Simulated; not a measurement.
# Frequency calculation, with input and output: CH3Cl2Si

The run: frequency calculation of CH3Cl2Si, multiplicity 2, SMILES [CH2][SiH](Cl)Cl. Method and program: HF/STO-3G, UHF.

The geometry was optimised with HF/STO-3G.

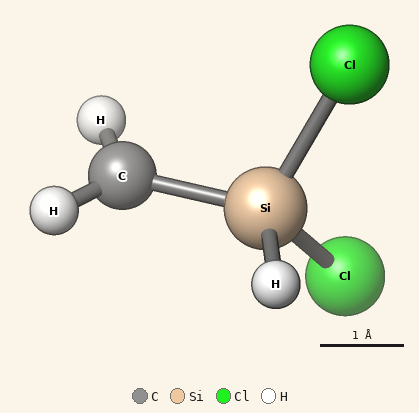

The structure (ball-and-stick view, seen at a tilt). Bond lengths as drawn: Cl–Si 2.08 Å, C–H 1.08 Å, C–Si 1.83 Å and H–Si 1.42 Å.

### The input
```yaml
crystal:
  periodic: [false, false, false]
  atoms:
    - symbol: C
      position_ang: [-0.697498, 0.900522, 0.203178]
    - symbol: Si
      position_ang: [0.471997, -0.493373, 0.013348]
    - symbol: Cl
      position_ang: [1.619695, -0.228003, -1.706823]
    - symbol: Cl
      position_ang: [-0.582327, -2.279484, -0.196665]
    - symbol: H
      position_ang: [-1.444699, 1.129357, -0.542307]
    - symbol: H
      position_ang: [-0.670908, 1.544622, 1.070047]
    - symbol: H
      position_ang: [1.365141, -0.641641, 1.113322]
basis:
  gaussian:
    orbitals: STO-3G
magnetization:
  spin_polarized: true
  initial_magnetization: 1
phonons:
  temperatures:
    t_min: 298.15
    t_max: 298.15
    t_step: 1
hamiltonian:
  xc: hf
```

Hardware: 1 thread of Intel Xeon (Granite Rapids), 16 GiB of memory available, shared host.

Launched with:
```bash
dft run molecule.yaml --threads 1 --pin off --max-ram 3480MiB --events-out events.jsonl --progress --plain --runs-dir runs
```

### Log
```
Functional definition: HF
  name "HF"
  exchange = exact_x
  correlation = 0
447 factors; integrals over basis functions are off by at most 7.4e-6 eV
mean field evaluation 1: about -33576.2418 eV, gradient 1.4e1 eV
mean field evaluation 2: about -33576.2824 eV, gradient 1.4e1 eV
mean field evaluation 4: about -33578.5108 eV, gradient 1.2e0 eV
mean field evaluation 8: about -33578.5360 eV, gradient 1.0e-2 eV
mean field -33578.53602317 eV, -1233.9884385021 hartree, gradient 3.1e-5 eV, S^2 0.766114; 0 other end points of the search recorded, 0 dependent functions left out
the calculation of the forces begins
reference -33578.53602317 eV, -1233.9884385021 hartree; 29, 28 occupied and 6, 7 virtual orbitals, 447 factors
these checks for a lower state are left out or cut short: stability, starts, cluster_reference, orbital_swaps, neighbouring_geometries, increment
447 factors; integrals over basis functions are off by at most 7.4e-6 eV
mean field evaluation 16: about -33578.5359 eV, gradient 8.5e-7 eV
mean field -33578.53589592 eV, -1233.9884338259 hartree, gradient 8.5e-7 eV, S^2 0.766102; 0 other end points of the search recorded, 0 dependent functions left out
[... from here on the field's lines of each further geometry are left out, up to the last ...]
the calculation of the forces begins
reference -33578.53596384 eV, -1233.9884363219 hartree; 29, 28 occupied and 6, 7 virtual orbitals, 447 factors
these checks for a lower state are left out or cut short: stability, starts, cluster_reference, orbital_swaps, neighbouring_geometries, increment
447 factors; integrals over basis functions are off by at most 7.4e-6 eV
mean field -33578.53596293 eV, -1233.9884362886 hartree, gradient 8.5e-7 eV, S^2 0.766114; 0 other end points of the search recorded, 0 dependent functions left out
the calculation of the forces begins
reference -33578.53596293 eV, -1233.9884362886 hartree; 29, 28 occupied and 6, 7 virtual orbitals, 447 factors
Total energy: -33578.53602317 eV, -1233.9884385021 hartree
Atom 0 at    -0.697498     0.900522     0.203178 Å, force    -0.000254     0.000709    -0.000222 eV/Å
Atom 1 at     0.471997    -0.493373     0.013348 Å, force    -0.000206    -0.000125    -0.000014 eV/Å
Atom 2 at     1.619695    -0.228003    -1.706823 Å, force    -0.000110    -0.000007     0.000085 eV/Å
Atom 3 at    -0.582327    -2.279484    -0.196665 Å, force    -0.000056    -0.000377    -0.000149 eV/Å
Atom 4 at    -1.444699     1.129357    -0.542307 Å, force     0.000150    -0.000199    -0.000157 eV/Å
Atom 5 at    -0.670908     1.544622     1.070047 Å, force     0.000233    -0.000224     0.000314 eV/Å
Atom 6 at     1.365141    -0.641641     1.113322 Å, force     0.000244     0.000223     0.000143 eV/Å
Dipole moment:    -0.084178     0.489047     0.540731 e Å
Vibrations: 36.97 197.56 214.30 278.29 379.42 580.92 685.32 844.84 931.05 966.07 1061.32 1684.75 2893.21 3631.52 3801.88 cm⁻¹, zero-point energy 1.127476 eV
```

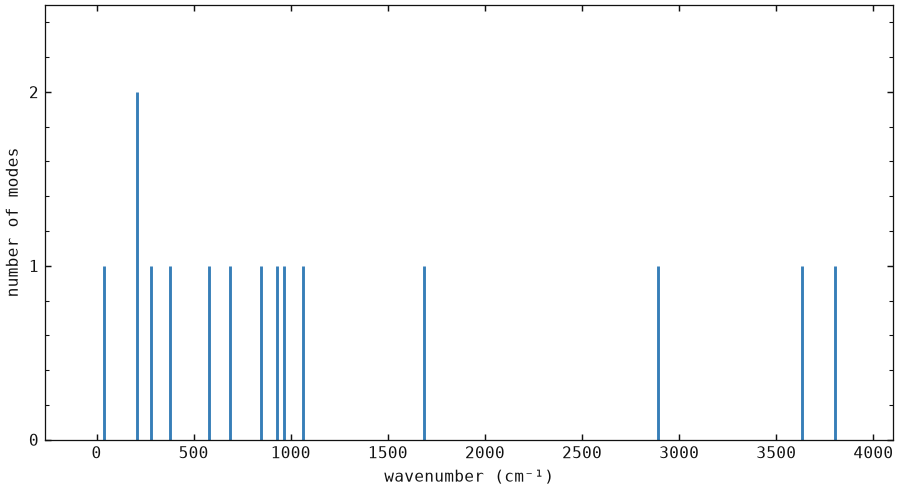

Harmonic vibrational wavenumbers from the force constants; neighbouring modes closer than 17 cm⁻¹ are counted in one stick. 15 modes from 37 to 3802 cm⁻¹, none imaginary.

### Summary

| quantity | value |
| --- | --- |
| outcome | converged |
| total energy | −1233.988439 hartree |
| basis functions | 35 |
| largest force | 0.001 eV/Å |
| ⟨S²⟩ | 0.766 |
| zero-point energy | 0.041434 hartree |
| dipole moment | 3.53 D |
| wavenumbers, lowest and highest | 37 and 3802 cm⁻¹ |
| wall time | 13 s |
| peak memory | 0.1 GiB |
